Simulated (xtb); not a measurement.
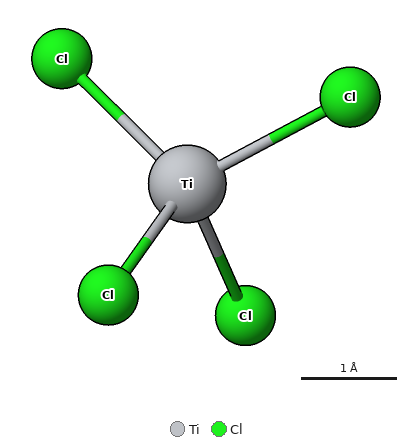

Figure 1. The input geometry (ball-and-stick view, seen at a tilt). Sticks mark near contacts. Bond lengths as drawn: Cl–Ti 2.02 to 2.23 Å.

**Geometry relaxation of TiCl4 (part 1 of 2)**

- system: TiCl4, SMILES [Cl][Ti]([Cl])([Cl])[Cl]
- method: GFN2-xTB (xtb 6.7.1)

Input file (struc.tmol):
```
$coord
     -0.165823467436     -0.028667145311      0.081050353485  ti
     -0.002796794664     -0.009902164893      4.012757836598  cl
      3.810443757695      0.028081330212     -1.318254047278  cl
     -1.793614653927      3.183262554193     -1.287073566221  cl
     -1.834924067012     -3.171810813878     -1.301265409417  cl
$end
```

Run as:
```bash
xtb struc.tmol --ohess loose --chrg 0 --uhf 0 --gfn 2 > run.log 2> xtb.err
```

Output:
```
* xtb version 6.7.1
   ID    Z sym.   atoms
    1   22 ti     1
    2   17 cl     2-5

           -------------------------------------------------
          |                Calculation Setup                |
           -------------------------------------------------

          program call               : xtb struc.tmol --ohess loose --chrg 0 --uhf 0 --gfn 2
          coordinate file            : struc.tmol
          omp threads                :                     1

           -------------------------------------------------
          |                 G F N 2 - x T B                 |
           -------------------------------------------------

      * Hamiltonian:
        H0-scaling (s, p, d)           1.850000    2.230000    2.230000
        zeta-weighting                 0.500000
      * Dispersion:
        s8                             2.700000
        a1                             0.520000
        a2                             5.000000
        s9                             5.000000
      * Repulsion:
        kExp                           1.500000    1.000000
        rExp                           1.000000
      * Coulomb:
        alpha                          2.000000
        third order                    shell-resolved
        anisotropic                    true
        a3                             3.000000
        a5                             4.000000
        cn-shift                       1.200000
        cn-exp                         4.000000
        max-rad                        5.000000

          ...................................................
          :                      SETUP                      :
          :.................................................:
          :  # basis functions                  50          :
          :  # atomic orbitals                  45          :
          :  # shells                           15          :
          :  # electrons                        32          :
          :  max. iterations                   250          :
          :  Hamiltonian                  GFN2-xTB          :
          :  restarted?                      false          :
          :  GBSA solvation                  false          :
          :  PC potential                    false          :
          :  electronic temp.          300.0000000     K    :
          :  accuracy                    1.0000000          :
          :  -> integral cutoff          0.2500000E+02      :
          :  -> integral neglect         0.1000000E-07      :
          :  -> SCF convergence          0.1000000E-05 Eh   :
          :  -> wf. convergence          0.1000000E-03 e    :
          :  Broyden damping             0.4000000          :
          :  net charge                          0          :
          :  unpaired electrons                  0          :
          ...................................................

 iter      E             dE          RMSdq      gap      omega  full diag
   1    -20.0827721 -0.200828E+02  0.358E+00    2.63       0.0  T
   2    -20.0964666 -0.136945E-01  0.312E+00    3.10       1.0  T
   3    -20.0988361 -0.236949E-02  0.196E+00    2.91       1.0  T
   4    -20.0988806 -0.445864E-04  0.386E-01    2.89       1.0  T
   5    -20.0989280 -0.473748E-04  0.916E-02    2.87       1.0  T
   6    -20.0989320 -0.397270E-05  0.418E-02    2.88       1.1  T
   7    -20.0989331 -0.107511E-05  0.214E-02    2.88       2.1  T
   8    -20.0989336 -0.554424E-06  0.802E-03    2.88       5.6  T
   9    -20.0989337 -0.100590E-06  0.532E-03    2.88       8.4  T
  10    -20.0989338 -0.440762E-07  0.234E-03    2.88      19.1  T
  11    -20.0989338 -0.802812E-08  0.241E-03    2.89      18.6  T
  12    -20.0989338 -0.102691E-07  0.566E-04    2.88      79.0  T
  13    -20.0989338 -0.420329E-09  0.261E-04    2.88     171.1  T

   *** convergence criteria satisfied after 13 iterations ***

         #    Occupation            Energy/Eh            Energy/eV
      -------------------------------------------------------------
         1        2.0000           -1.1230493             -30.5597
       ...           ...                  ...                  ...
        10        2.0000           -0.4772698             -12.9872
        11        2.0000           -0.4748181             -12.9205
        12        2.0000           -0.4735997             -12.8873
        13        2.0000           -0.4657903             -12.6748
        14        2.0000           -0.4641678             -12.6306
        15        2.0000           -0.4551822             -12.3861
        16        2.0000           -0.4549942             -12.3810 (HOMO)
        17                         -0.3489821              -9.4963 (LUMO)
        18                         -0.3483999              -9.4804
        19                         -0.3195439              -8.6952
        20                         -0.3089596              -8.4072
        21                         -0.3066690              -8.3449
       ...                                ...                  ...
        45                          0.8567776              23.3141
      -------------------------------------------------------------
                  HL-Gap            0.1060121 Eh            2.8847 eV
             Fermi-level           -0.4019882 Eh          -10.9387 eV

 SCC (total)                   0 d,  0 h,  0 min,  0.018 sec
 SCC setup                      ...        0 min,  0.000 sec (  0.698%)
 Dispersion                     ...        0 min,  0.000 sec (  0.180%)
 classical contributions        ...        0 min,  0.000 sec (  0.169%)
 integral evaluation            ...        0 min,  0.003 sec ( 18.407%)
 iterations                     ...        0 min,  0.009 sec ( 50.490%)
 molecular gradient             ...        0 min,  0.005 sec ( 28.673%)
 printout                       ...        0 min,  0.000 sec (  1.273%)

         :::::::::::::::::::::::::::::::::::::::::::::::::::::
         ::                     SUMMARY                     ::
         :::::::::::::::::::::::::::::::::::::::::::::::::::::
         :: total energy             -20.045539387340 Eh    ::
         :: gradient norm              0.062835078608 Eh/a0 ::
         :: HOMO-LUMO gap              2.884737413975 eV    ::
         ::.................................................::
         :: SCC energy               -20.098930046982 Eh    ::
         :: -> isotropic ES            0.049030236991 Eh    ::
         :: -> anisotropic ES         -0.000240980504 Eh    ::
         :: -> anisotropic XC         -0.000156534879 Eh    ::
         :: -> dispersion             -0.005959473811 Eh    ::
         :: repulsion energy           0.053390659642 Eh    ::
         :: add. restraining           0.000000000000 Eh    ::
         :: total charge               0.000000000000 e     ::
         :::::::::::::::::::::::::::::::::::::::::::::::::::::

      -----------------------------------------------------------
     |                   =====================                   |
     |                        A N C O P T                        |
     |                   =====================                   |
     |               Approximate Normal Coordinate               |
     |                Rational Function Optimizer                |
      -----------------------------------------------------------
      -----------------------------------------------------------
     |                   =====================                   |
     |                        A N C O P T                        |
     |                   =====================                   |
     |               Approximate Normal Coordinate               |
     |                Rational Function Optimizer                |
      -----------------------------------------------------------

          ...................................................
          :                      SETUP                      :
          :.................................................:
          :   optimization level             loose          :
          :   max. optcycles                   200          :
          :   ANC micro-cycles                  20          :
          :   degrees of freedom                 9          :
          :.................................................:
          :   RF solver                   davidson          :
          :   write xtbopt.log                true          :
          :   linear?                        false          :
          :   energy convergence         0.5000000E-04 Eh   :
          :   grad. convergence          0.4000000E-02 Eh/α :
          :   maxmium RF displ.          1.0000000          :
          :   Hlow (freq-cutoff)         0.1000000E-01      :
          :   Hmax (freq-cutoff)         5.0000000          :
          :   S6 in model hess.         20.0000000          :
          ...................................................

generating ANC from exact Hessian ...
Using Lindh-Hessian (1995)
 Shifting diagonal of input Hessian by    8.2607210097815909E-003
 Lowest  eigenvalues of input Hessian
    0.000000    0.000000    0.000000    0.000000    0.000000    0.000000
    0.010000    0.010190    0.012053    0.013009    0.013651    0.119128
    0.232667    0.358326    0.408834
 Highest eigenvalues
    0.013009    0.013651    0.119128    0.232667    0.358326    0.408834

........................................................................
.............................. CYCLE    1 ..............................
........................................................................

 iter      E             dE          RMSdq      gap      omega  full diag
   1    -20.0989338 -0.200989E+02  0.853E-05    2.88       0.0  T
   2    -20.0989338 -0.283507E-11  0.394E-05    2.88    1135.6  T
   3    -20.0989338 -0.522249E-12  0.298E-05    2.88    1499.6  T
     SCC iter.                  ...        0 min,  0.003 sec
     gradient                   ...        0 min,  0.005 sec
 * total energy  :   -20.0455394 Eh     change       -0.3791811E-10 Eh
   gradient norm :     0.0628350 Eh/α   predicted     0.0000000E+00 (-100.00%)
   displ. norm   :     0.2468600 α      lambda       -0.1457319E-01
   maximum displ.:     0.2098140 α      in ANC's #7, #8, #6, ...

........................................................................
.............................. CYCLE    2 ..............................
........................................................................

 iter      E             dE          RMSdq      gap      omega  full diag
   1    -20.0957187 -0.200957E+02  0.769E-01    2.99       0.0  T
   2    -20.0961486 -0.429957E-03  0.577E-01    3.01       1.0  T
   3    -20.0961824 -0.337951E-04  0.493E-01    3.01       1.0  T
   4    -20.0962131 -0.306529E-04  0.114E-01    2.99       1.0  T
   5    -20.0962175 -0.441223E-05  0.814E-02    3.00       1.0  T
   6    -20.0962214 -0.394095E-05  0.280E-02    3.00       1.6  T
   7    -20.0962223 -0.899479E-06  0.123E-02    3.00       3.6  T
   8    -20.0962225 -0.208608E-06  0.380E-03    3.00      11.8  T
   9    -20.0962226 -0.272721E-07  0.261E-03    3.00      17.1  T
  10    -20.0962226 -0.200723E-07  0.107E-03    3.00      41.6  T
  11    -20.0962226 -0.261911E-08  0.170E-04    3.00     262.7  T
  12    -20.0962226 -0.213767E-10  0.874E-05    3.00     511.9  T
     SCC iter.                  ...        0 min,  0.008 sec
     gradient                   ...        0 min,  0.005 sec
 * total energy  :   -20.0523420 Eh     change       -0.6802607E-02 Eh
   gradient norm :     0.0090677 Eh/α   predicted    -0.7730637E-02 (  13.64%)
   displ. norm   :     0.0662719 α      lambda       -0.4463641E-03
   maximum displ.:     0.0472130 α      in ANC's #6, #1, #7, ...

........................................................................
.............................. CYCLE    3 ..............................
........................................................................

 iter      E             dE          RMSdq      gap      omega  full diag
   1    -20.0936609 -0.200937E+02  0.207E-01    2.98       0.0  T
   2    -20.0936739 -0.129488E-04  0.148E-01    2.97       1.0  T
   3    -20.0936754 -0.157278E-05  0.101E-01    2.97       1.0  T
   4    -20.0936756 -0.167759E-06  0.243E-02    2.97       1.8  T
   5    -20.0936763 -0.658577E-06  0.146E-02    2.97       3.1  T
   6    -20.0936764 -0.175210E-06  0.552E-03    2.97       8.1  T
   7    -20.0936765 -0.488105E-07  0.207E-03    2.97      21.6  T
   8    -20.0936765 -0.710608E-08  0.131E-03    2.97      34.2  T
   9    -20.0936765 -0.430985E-08  0.678E-04    2.97      65.9  T
  10    -20.0936765 -0.107898E-08  0.154E-04    2.97     290.7  T
     SCC iter.                  ...        0 min,  0.007 sec
     gradient                   ...        0 min,  0.005 sec
 * total energy  :   -20.0524451 Eh     change       -0.1030833E-03 Eh
   gradient norm :     0.0041876 Eh/α   predicted    -0.2241602E-03 ( 117.46%)
   displ. norm   :     0.0313140 α      lambda       -0.7574014E-04
   maximum displ.:     0.0227204 α      in ANC's #1, #6, #4, ...

........................................................................
.............................. CYCLE    4 ..............................
........................................................................

 iter      E             dE          RMSdq      gap      omega  full diag
   1    -20.0946372 -0.200946E+02  0.117E-01    2.99       0.0  T
   2    -20.0946386 -0.136257E-05  0.723E-02    2.99       1.0  T
   3    -20.0946388 -0.195873E-06  0.265E-02    2.99       1.7  T
   4    -20.0946388 -0.308438E-07  0.848E-03    3.00       5.3  T
   5    -20.0946389 -0.785198E-07  0.520E-03    2.99       8.6  T
   6    -20.0946389 -0.285775E-07  0.225E-03    2.99      19.9  T
   7    -20.0946389 -0.107995E-07  0.798E-04    2.99      56.0  T
   8    -20.0946389 -0.114415E-08  0.575E-04    2.99      77.8  T
     SCC iter.                  ...        0 min,  0.005 sec
     gradient                   ...        0 min,  0.004 sec
 * total energy  :   -20.0524845 Eh     change       -0.3943048E-04 Eh
   gradient norm :     0.0003737 Eh/α   predicted    -0.3790497E-04 (  -3.87%)
   displ. norm   :     0.0149968 α      lambda       -0.1624763E-05
   maximum displ.:     0.0116717 α      in ANC's #1, #2, #3, ...

   *** GEOMETRY OPTIMIZATION CONVERGED AFTER 4 ITERATIONS ***

------------------------------------------------------------------------
 total energy gain   :        -0.0069451 Eh       -4.3581 kcal/mol
 total RMSD          :         0.1045969 a0        0.0554 Å
 total power (kW/mol):        -4.5586028 (step) -329.7730 (real)
------------------------------------------------------------------------

 ANCopt (total)                0 d,  0 h,  0 min,  0.055 sec
 optimizer setup                ...        0 min,  0.000 sec (  0.177%)
 model hessian                  ...        0 min,  0.000 sec (  0.249%)
 ANC generation                 ...        0 min,  0.000 sec (  0.168%)
 coordinate transformation      ...        0 min,  0.000 sec (  0.078%)
 single point calculation       ...        0 min,  0.054 sec ( 97.295%)
 optimization log               ...        0 min,  0.000 sec (  0.757%)
 hessian update                 ...        0 min,  0.000 sec (  0.052%)
 rational function              ...        0 min,  0.000 sec (  0.715%)

================
 final structure:
================
$coord
        0.00115666208934       -0.00155135002730        0.03875771666270      ti
       -0.01340176762925       -0.01300430613618        4.02807832058913      cl
        3.76868225028455        0.00266327655094       -1.27872075876213      cl
       -1.86488676358331        3.26437706780269       -1.29036763240910      cl
       -1.87826560650533       -3.25152092786715       -1.31053247891361      cl
$end

 Bond Distances (Angstroems)
 ---------------------------
Ti1-Cl2=2.1111       Ti1-Cl3=2.1121       Ti1-Cl4=2.1111       Ti1-Cl5=2.1111       Cl2-Ti1=2.1111       Cl3-Ti1=2.1121
Cl4-Ti1=2.1111       Cl5-Ti1=2.1111
 Ti Cl Rav=2.1113 sigma=0.0004  Rmin=2.1111  Rmax=2.1121     4

 selected bond angles (degree)
 --------------------
Cl3-Ti1-Cl2=109.48             Cl4-Ti1-Cl2=109.50             Cl4-Ti1-Cl3=109.31             Cl5-Ti1-Cl2=109.52
Cl5-Ti1-Cl3=109.51             Cl5-Ti1-Cl4=109.50

 selected dihedral angles (degree)
 ---------------------------------
```

The xtb run behind this (5 atoms in its input) took 0.52 s of wall time on one thread of Intel Xeon at 2.7 GHz. The host was shared with other jobs, which can slow a run.
